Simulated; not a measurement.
## Electronic structure of H6OSi2···NH3 in real space

```xyz
13

Si    0.0613   -0.4608   -0.5382
N     0.3896    0.4198    2.7426
H    -0.4458    0.4243    3.2978
H     1.0687    0.9857    3.2160
H     1.2315    0.4161   -0.4049
H    -1.1713    0.2234   -0.1249
H    -0.0768   -0.8239   -1.9676
O     0.2800   -1.8401    0.3272
Si    0.2526   -3.4657    0.4286
H     1.2340   -4.0680   -0.4940
H     0.5904   -3.8589    1.8093
H    -1.0865   -3.9911    0.0982
H     0.7349   -0.5213    2.7267
```

Computed with an electronic-structure code, RHF/6-31G*.

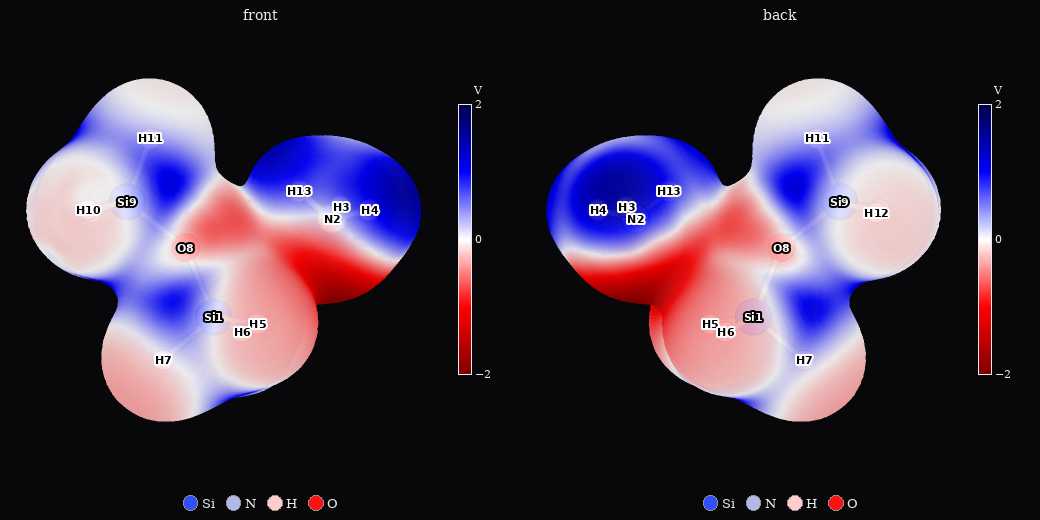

Figure 1. The electrostatic potential painted on the density surface at 0.002 e/bohr³, seen from the front and from behind; red is negative and blue positive.

Q: Where is the surface potential most negative and most positive?

A: The most negative region (about −1.9 V) lies over the gap between the two molecules, near Si1 and N2, the most positive (about +1.5 V) over H3, H4 and Si9. N2 is a likely acceptor of a hydrogen bond.

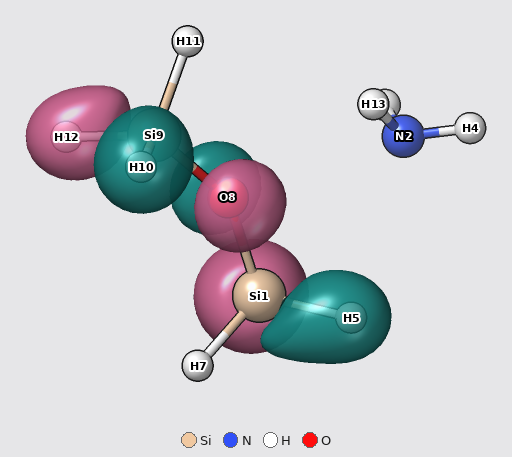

Figure 2. The HOMO−1 at ±0.15 Å⁻³ᐟ² (teal and pink are the two phases), seen at a tilt.

Q: Where does this orbital lie, and at what energy?

A: Its weight (Hirshfeld) is mainly on O8 (about 25 %), Si1 (about 20 %), H6 (about 15 %), Si9 (about 15 %), H10 (about 10 %) and H5 (about 10 %). Its energy is −11.93 eV.

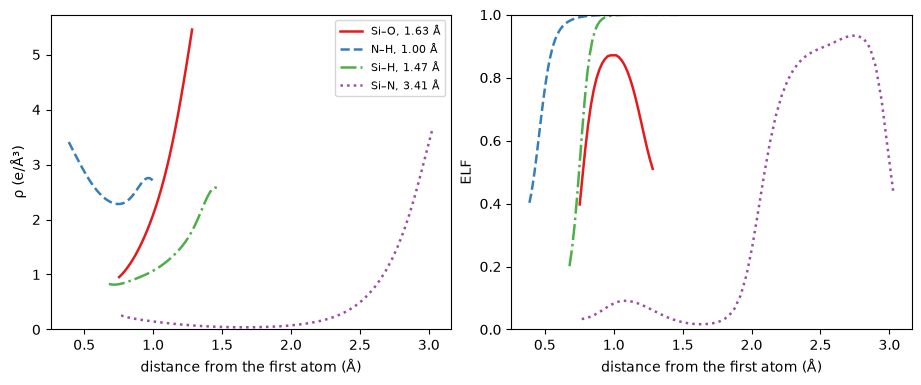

Figure 3. Total electron density and ELF along straight lines between neighbouring atoms. The curves leave out the atomic cores.

Q: Compare the contacts.

A: Si–O (1.63 Å): the density is about 1.1 e/Å³ at the midpoint; the ELF peaks at about 0.85 between the atoms; a shared but strongly polarised pair.
N–H (1.00 Å): ρ is about 2.9 e/Å³ halfway; the ELF climbs to about 1 towards the hydrogen, as it does in any bond to H; a covalent bond by its length.
Si–H (1.47 Å): ρ at the midpoint is about 0.82 e/Å³; the ELF climbs to about 1 towards the hydrogen.
Si1···N2 (3.41 Å): the density falls to about 0.04 e/Å³ on the way; the ELF dips to about 0 between them (a non-bonded, intermolecular contact).

The run behind this (13 atoms in its input) took 23 s of wall time on one thread of Arm Neoverse V1, with a peak memory of 0.16 GiB. The command was `dft run input.yaml --threads 1 --pin off --max-ram 2048MiB --backend cpu --events-out ev --progress --plain --runs-dir out`. The host was shared, and the program was a development build.
